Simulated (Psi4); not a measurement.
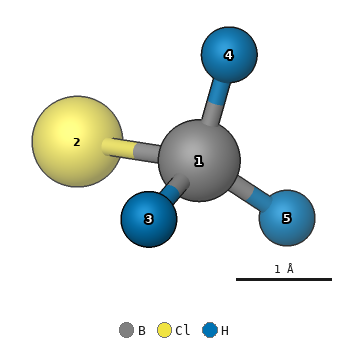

The structure as given in the input (ball-and-stick view, seen at a tilt; atoms are numbered from 1 in the order of the input).

BH3Cl (charge −1): single-point calculation

BH3Cl, charge −1, SMILES [H][B-]([H])([H])Cl, computed with CEPA(1)/cc-pVTZ, RHF (Psi4 1.11).

The geometry comes from this level: GFN2-xTB.

## Input file (calc.inp)
```
memory 1600 mb

molecule {
  -1 1
  B
  Cl 1 1.874537
  H 1 1.207075 2 106.66473
  H 1 1.208179 3 112.08203 2 116.40969
  H 1 1.206801 3 112.15052 4 127.13969
}

set globals {
  reference rhf
  freeze_core true
  qc_module ccenergy
  print 2
  orbital_optimizer_package ooo
}

e = energy('cepa(1)/cc-pVTZ')
```

Launch command:
```bash
psi4 -n 1 calc.inp calc.out
```

## The program's output
```
Psi4 1.11 release

   => Loading Basis Set <=

    Name: CC-PVTZ
    Role: ORBITAL
    Keyword: BASIS

         ---------------------------------------------------------
                                   SCF
                              RHF Reference
                        1 Threads,   1525 MiB Core
         ---------------------------------------------------------

  ==> Geometry <==

    Molecular point group: c1
    Full point group: C1

    Geometry (in Angstrom), charge = -1, multiplicity = 1:

       Center              X                  Y                   Z               Mass
    ------------   -----------------  -----------------  -----------------  -----------------
         B            0.000040835942     0.000004520903    -1.316340807268    11.009305360000
         CL           0.000040835942     0.000004520903     0.558196192732    34.968852682000
         H            0.000040835942     1.156381412563    -1.662494732653     1.007825032230
         H           -1.002673489085    -0.577915368753    -1.663139134204     1.007825032230
         H            1.000769669637    -0.578672292686    -1.662813894864     1.007825032230

  Running in c1 symmetry.

  Rotational constants: A =      4.16818  B =      0.41775  C =      0.41774 [cm^-1]
  Rotational constants: A = 124958.92488  B =  12523.79808  C =  12523.44234 [MHz]
  Nuclear repulsion =   42.139727934941362

  Charge       = -1
  Multiplicity = 1
  Electrons    = 26
  Nalpha       = 13
  Nbeta        = 13

  ==> Algorithm <==

  SCF Algorithm Type is PK.
  DIIS enabled.
  MOM disabled.
  Fractional occupation disabled.
  Guess Type is SAD.
  Energy threshold   = 1.00e-08
  Density threshold  = 1.00e-08
  Integral threshold = 1.00e-12

  ==> Primary Basis <==

  -AO BASIS SET INFORMATION:
    Name                   = CC-PVTZ
    Blend                  = CC-PVTZ
    Total number of shells = 40
    Number of primitives   = 110
    Number of AO           = 119
    Number of SO           = 106
    Maximum AM             = 3
    Spherical Harmonics    = TRUE

  -Contraction Scheme:
    Atom   Type   All Primitives // Shells:
   ------ ------ --------------------------
       1     B     18s 5p 2d 1f // 4s 3p 2d 1f
       2    CL     41s 16p 2d 1f // 5s 4p 2d 1f
       3     H     5s 2p 1d // 3s 2p 1d
       4     H     5s 2p 1d // 3s 2p 1d
       5     H     5s 2p 1d // 3s 2p 1d

  ==> Integral Setup <==

  Using in-core PK algorithm.
   Calculation information:
      Number of atoms:                   5
      Number of AO shells:              40
      Number of primitives:            110
      Number of atomic orbitals:       119
      Number of basis functions:       106

      Integral cutoff                 1.00e-12
      Number of threads:                 1

  Performing in-core PK
  Using 32165912 doubles for integral storage.
  We computed 336487 shell quartets total.
  Whereas there are 336610 unique shell quartets.

  ==> DiskJK: Disk-Based J/K Matrices <==

    J tasked:                  Yes
    K tasked:                  Yes
    wK tasked:                  No
    Memory [MiB]:             1144
    Schwarz Cutoff:          1E-12

  Minimum eigenvalue in the overlap matrix is 2.0031733054E-03.
  Reciprocal condition number of the overlap matrix is 3.3451646346E-04.
    Using symmetric orthogonalization.

  ==> Pre-Iterations <==

  SCF Guess: Superposition of Atomic Densities via on-the-fly atomic UHF (no occupation information).

   -------------------------
    Irrep   Nso     Nmo
   -------------------------
     A        106     106
   -------------------------
    Total     106     106
   -------------------------

  ==> Iterations <==

                        Total Energy        Delta E     RMS |[F,P]|

   @RHF iter SAD:  -485.36861480100566   -4.85369e+02   0.00000e+00
   @RHF iter   1:  -485.94449182049391   -4.85944e+02   2.63004e-03 ADIIS+DIIS
   @RHF iter   2:  -485.99332212505692   -4.88303e-02   1.02357e-03 ADIIS+DIIS
   @RHF iter   3:  -485.99992181500090   -6.59969e-03   1.76678e-04 ADIIS+DIIS
   @RHF iter   4:  -486.00032090782827   -3.99093e-04   5.31786e-05 ADIIS+DIIS
   @RHF iter   5:  -486.00036535667402   -4.44488e-05   9.83868e-06 DIIS
   @RHF iter   6:  -486.00036658581496   -1.22914e-06   2.11099e-06 DIIS
   @RHF iter   7:  -486.00036663212086   -4.63059e-08   5.75682e-07 DIIS
   @RHF iter   8:  -486.00036663509354   -2.97268e-09   1.62797e-07 DIIS
   @RHF iter   9:  -486.00036663536378   -2.70234e-10   5.52459e-08 DIIS
   @RHF iter  10:  -486.00036663539606   -3.22871e-11   2.03680e-08 DIIS
   @RHF iter  11:  -486.00036663540493   -8.86757e-12   6.02156e-09 Converged
  Energy and wave function converged.

  ==> Post-Iterations <==

    Orbital Energies [Eh]
    ---------------------

    Doubly Occupied:

       1A   -104.569883     2A    -10.297737     3A     -7.764297
       4A     -7.763521     5A     -7.763521     6A     -7.347478
       7A     -0.840143     8A     -0.472961     9A     -0.279691
      10A     -0.279505    11A     -0.255546    12A     -0.180224
      13A     -0.180092

    Virtual:

      14A      0.360027    15A      0.399374    16A      0.410147
      17A      0.410203    18A      0.476813    19A      0.476869
      20A      0.552525    21A      0.580452    22A      0.684789
      23A      0.684838    24A      0.704315    25A      0.754079
      26A      0.754118    27A      0.794116    28A      0.794325
      29A      0.889723    30A      0.891310    31A      0.891451
      32A      1.063123    33A      1.112385    34A      1.112415
      35A      1.132209    36A      1.167553    37A      1.167715
      38A      1.216127    39A      1.348415    40A      1.348529
      41A      1.415686    42A      1.437080    43A      1.652202
      44A      1.652295    45A      1.745258    46A      1.745465
      47A      1.928067    48A      1.964716    49A      1.965017
      50A      2.116866    51A      2.171293    52A      2.219179
      53A      2.219379    54A      2.409774    55A      2.409981
      56A      2.434459    57A      2.463063    58A      2.463121
      59A      2.503442    60A      2.553744    61A      2.557788
      62A      2.557843    63A      2.637133    64A      2.637232
      65A      2.659307    66A      2.691361    67A      2.846394
      68A      2.846425    69A      2.891075    70A      2.891301
      71A      2.913455    72A      3.042465    73A      3.042679
      74A      3.077555    75A      3.223554    76A      3.223659
      77A      3.542101    78A      3.542430    79A      3.609087
      80A      3.778017    81A      3.951123    82A      3.951186
      83A      3.975008    84A      4.274518    85A      4.296982
      86A      4.297163    87A      4.463104    88A      4.515133
      89A      4.515294    90A      4.535645    91A      4.651785
      92A      4.652179    93A      4.798274    94A      4.810459
      95A      4.811508    96A      5.091162    97A      5.092340
      98A      5.097714    99A      5.199875   100A      5.414407
     101A      5.420704   102A      5.420756   103A      5.522828
     104A      5.523286   105A      5.720354   106A     11.447103

    Final Occupation by Irrep:
              A
    DOCC [    13 ]
    NA   [    13 ]
    NB   [    13 ]

  @RHF Final Energy:  -486.00036663540362

   => Energetics <=

    Nuclear Repulsion Energy =             42.1397279349413623
    One-Electron Energy =                -760.2909876972538541
    Two-Electron Energy =                 232.1508931269088976
    Total Energy =                       -486.0003666354036227

Computation Completed

Properties will be evaluated at   0.000000,   0.000000,   0.000000 [a0]

Properties computed using the SCF density matrix

 Multipole Moments:

 ------------------------------------------------------------------------------------
     Multipole            Electronic (a.u.)      Nuclear  (a.u.)        Total (a.u.)
 ------------------------------------------------------------------------------------

 L = 1.  Multiply by 2.5417464519 to convert [e a0] to [Debye]
 Dipole X            :          0.0033323           -0.0018228            0.0015095
 Dipole Y            :          0.0006007           -0.0002018            0.0003989
 Dipole Z            :          5.0568980           -3.9321733            1.1247247
 Magnitude           :                                                    1.1247257

 ------------------------------------------------------------------------------------

	total time  =          3 seconds =       0.05 minutes
 MINTS: Wrapper to libmints.

   Calculation information:
      Number of threads:                 1
      Number of atoms:                   5
      Number of AO shells:              40
      Number of SO shells:              40
      Number of primitives:            110
      Number of atomic orbitals:       119
      Number of basis functions:       106

      Number of irreps:                  1
      Integral cutoff                 1.00e-12
      Number of functions per irrep: [ 106 ]

 OEINTS: Overlap, kinetic, potential, dipole, and quadrupole integrals
         stored in file 35.

      Computing two-electron integrals...done
      Computed 13065271 non-zero two-electron integrals.
        Stored in file 33.

        ==> Transform all two-electron integrals <==

	Presorting SO-basis two-electron integrals.
	Sorting File: SO Ints (nn|nn) nbuckets = 1
	Constructing frozen core operators
	Starting first half-transformation.
	h = 0; memfree         = 199978764
	h = 0; rows_per_bucket = 5671
	h = 0; rows_left       = 0
	h = 0; nbuckets        = 1
	Sorting half-transformed integrals.
	First half integral transformation complete.
	Starting second half-transformation.
	h = 0; memfree         = 199978764
	h = 0; rows_per_bucket = 5050
	h = 0; rows_left       = 0
	h = 0; nbuckets        = 1
	Two-electron integral transformation complete.

	total time  =          5 seconds =       0.08 minutes

        **********************************************************
        *                                                        *
        *                   CCSD Integral Sort                   *
        *                                                        *
        **********************************************************

        CC integral sort will use                    874.59 mb

        Number of (ab|cd) temporary files:                2
        Number of (ab|ci) temporary files:                3
        Starting temporary file number:                 270

        Initial sort........done.

        Sort (IJ|KL)........done.
        Sort (IJ|KA) 1/2....done.
        Sort (IJ|KA) 2/2....done.
        Sort (IA|JB)........done.
        Sort (IJ|AB)........done.
        Sort (IA|BC) 1/3....done.
        Sort (IA|BC) 2/3....done.
        Sort (IA|BC) 3/3....done.
        Sort (AB|CD) 1/2....done.
        Sort (AB|CD) 2/2....done.

	total time  =          2 seconds =       0.03 minutes

        *******************************************************
        *                                                     *
        *                       CEPA(1)                       *
        *        Coupled Electron Pair Approximation          *
        *                                                     *
        *                                                     *
        *******************************************************

  ==> Input parameters <==

        Freeze core orbitals?                 yes
        Use frozen natural orbitals?           no
        r_convergence:                  1.000e-07
        e_convergence:                  1.000e-06
        Number of DIIS vectors:                 8
        Number of frozen core orbitals:         6
        Number of active occupied orbitals:     7
        Number of active virtual orbitals:     93
        Number of frozen virtual orbitals:      0

  ==> Memory <==

        available memory =                           1525.88 mb
        minimum memory requirements for QCISD =         9.85 mb
        (T) algorithm:                                  6.73 mb (low-memory)
        memory requirements for QCISD(T) =              6.73 mb

  ==> Define tiling <==

        v(ab,cd) diagrams will be evaluated in   1 blocks.
        v(ab,ci) diagrams will be evaluated in   1 blocks over ov2.
        v(ab,ci) diagrams will be evaluated in   1 blocks over ov.

  Allocate cpu memory (   155.62 mb).....done.
  Initialize cpu memory..................done.

  Begin CEPA(1) iterations

   Iter  DIIS          Energy       d(Energy)          |d(T)|     time
      0   0 1   -0.3389773713   -0.3389773713    0.3071463191        0
      1   1 1   -0.3644622344   -0.0254848632    0.0513077733        1
      2   2 1   -0.3749909440   -0.0105287096    0.0167998788        0
      3   3 1   -0.3758062800   -0.0008153360    0.0045964044        0
      4   4 1   -0.3757669357    0.0000393443    0.0015562888        0
      5   5 1   -0.3757780314   -0.0000110957    0.0004723644        1
      6   6 1   -0.3757817612   -0.0000037299    0.0001585461        0
      7   7 1   -0.3757821309   -0.0000003697    0.0000451249        0
      8   8 1   -0.3757822424   -0.0000001115    0.0000150539        0
      9   8 2   -0.3757820394    0.0000002030    0.0000044248        1
     10   8 3   -0.3757820616   -0.0000000221    0.0000014706        0
     11   8 4   -0.3757820986   -0.0000000371    0.0000003714        0
     12   8 5   -0.3757821189   -0.0000000203    0.0000001100        1
     13   8 6   -0.3757821211   -0.0000000022    0.0000000308        0

  CEPA(1) iterations converged!

        OS SCS-MP2 correlation energy:          -0.318829041918
        SS SCS-MP2 correlation energy:          -0.024428834330
        SCS-MP2 correlation energy:             -0.343257876248
      * SCS-MP2 total energy:                 -486.343624511651

        OS MP2 correlation energy:              -0.265690868265
        SS MP2 correlation energy:              -0.073286502989
        MP2 correlation energy:                 -0.338977371254
      * MP2 total energy:                     -486.339344006658

        OS CEPA(1) correlation energy:          -0.304720333821
        SS CEPA(1) correlation energy:          -0.071061787267
        CEPA(1) correlation energy:             -0.375782121088
      * CEPA(1) total energy:                 -486.376148756491

  Total time for CEPA(1) iterations:       1.99 s (user)
                                        1.42 s (system)
                                           4 s (total)

  Time per iteration:                   0.15 s (user)
                                        0.11 s (system)
                                        0.31 s (total)

	total time  =          4 seconds =       0.07 minutes

    Psi4 run time: 0:00:17.58
```

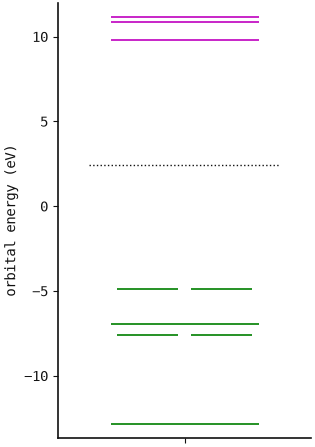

Orbital energies near the frontier (SCF reference); the dotted line parts filled from empty levels, and levels within 0.02 eV of each other stand side by side. Highest filled −4.90 eV, lowest empty 9.80 eV, 14.70 eV apart.

## Key numbers

| quantity | value |
| --- | --- |
| outcome | converged |
| total energy | −486.376149 hartree |
| SCF energy | −486.000367 hartree |
| MP2 energy | −486.339344 hartree |
| correlation energy | −0.375782 hartree |
| basis functions | 106 |
| HOMO of the SCF reference | −4.90 eV |
| LUMO of the SCF reference | 9.80 eV |
| hardware | 1 thread of Intel Xeon (Sapphire Rapids), 16 GiB of memory available, shared host |
| wall time | 19 s |
| peak memory | 1.1 GiB |

## Remarks

Settings chosen away from the usual ones: qc_module set to ccenergy; print set to 2; orbital_optimizer_package set to ooo.
